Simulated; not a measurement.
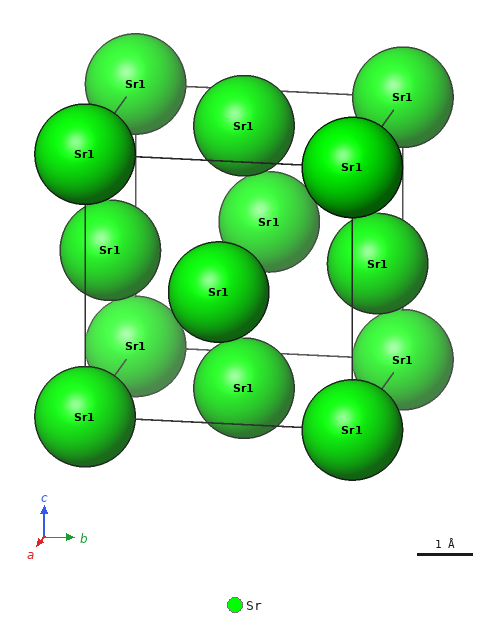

Fig. 1: The structure (spheres-only view of the cell 4 times as large as that of the calculation, set on its symmetry axes, seen slightly off an axis; atoms are numbered from 1 in the order of the input). An atom can appear more than once, as a periodic image.

## Sr: single-point calculation

- system: Sr (Fm-3m, 1 atom in the cell)
- method: DFT, RPBE, all-electron datasets made for the crystal

## Input
```yaml
crystal:
  lattice:
    - [0.0, 2.4971308193, 2.4971308193]
    - [2.4971308193, 0.0, 2.4971308193]
    - [2.4971308193, 2.4971308193, 0.0]
  atoms:
    - { symbol: Sr, position: [0.0, 0.0, 0.0] }
kpoints:
  mp_grid: { grid: [9, 9, 9] }
scf:
  occupations: { method: fermi_dirac, width: 0.05 }
hamiltonian:
  xc: rpbe
  pseudopotentials: { kind: all_electron, datasets: crystal }
output:
  forces: true
  stress: true
  eigenvalues: true
accuracy: low
```

Hardware: 1 thread of Intel Xeon (Granite Rapids), 32 GiB of memory available, shared host.

Launched with:
```bash
dft run input.yaml --threads 1 --pin off --max-ram 2048MiB --backend cpu --events-out ev --progress --plain --runs-dir out
```

## Log
```
Error: hamiltonian.pseudopotentials.datasets: crystal, beside a feature not held to (accuracy, as the run sets its own cutoffs) — the datasets of this kind: all_electron run are made for its crystal, and no such run has been held to what stands beside, or a reason given rules it out; change each as told or leave it out, or set another kind (and leave the keys of all_electron out)
```

## What the run reported

```tsv
quantity	value
outcome	refused by the program
space group (tolerance 0.01 Å)	Fm-3m (225)
```

## What went wrong

Settings chosen away from the usual ones: hamiltonian.xc = "rpbe", kpoints.mp_grid.grid = [9, 9, 9], accuracy = "low". The program refused the input: “hamiltonian.pseudopotentials.datasets: crystal, beside a feature not held to (accuracy, as the run sets its own cutoffs) — the datasets of this kind: all_electron run are made for its crystal, and no such run has been held to what stands beside, or a reason given rules it out …” The input asks for low accuracy.

The run behind this lasted 0.04 s of wall time on one thread of Intel Xeon 6975P-C (Granite Rapids). The machine was shared with other jobs. The program was a development build.
